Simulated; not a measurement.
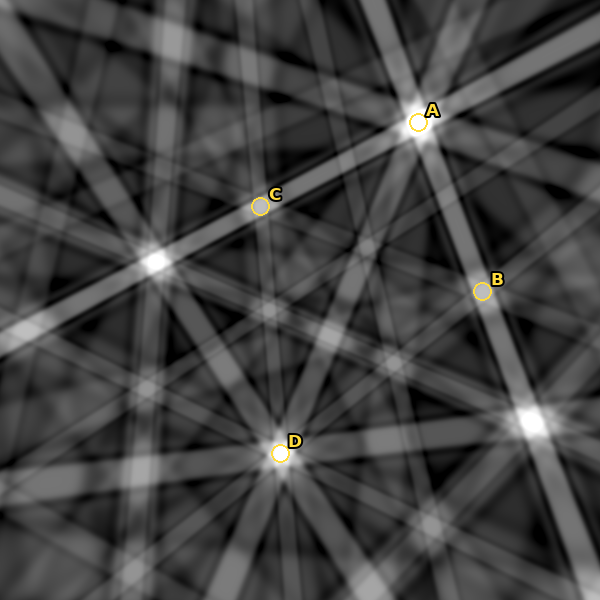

Simulated Kikuchi (electron backscatter) pattern at 10 kV: kinematic bands of width 2θ(Bragg) in gnomonic projection, seen from the camera side; the frame spans ±42° from its centre. Crystal: Pa₂S₃, space group P-3m1 (No. 164), a = 3.887 Å, c = 9.137 Å (hexagonal axes). Structure: the geometry relaxed at fixed volume with DFT PBEsol, scalar-relativistic, plane waves, PAW; the starting structure was generated, so it need not be a known form of this composition.

Pole A is [2-21] and pole B is [0-21].

Index the poles C and D.

C is [201], 26.9° from A and 37.8° from B. D is [001], 55.8° from A and 40.4° from B.

Which band joins A and B, and how wide is it?

It comes from the planes common to both zones. The strongest order is 0 1 2 with d = 2.710 Å, so the band is 2θ = 2.6° wide (λ = 0.1220 Å). Other orders of the same planes (0 2 4) lie on the same centre line with other widths.

The PBEsol fixed-volume relaxation behind this (5 atoms in its input) took 81 s of wall time on 4 threads (processor not recorded). The program was a development build.
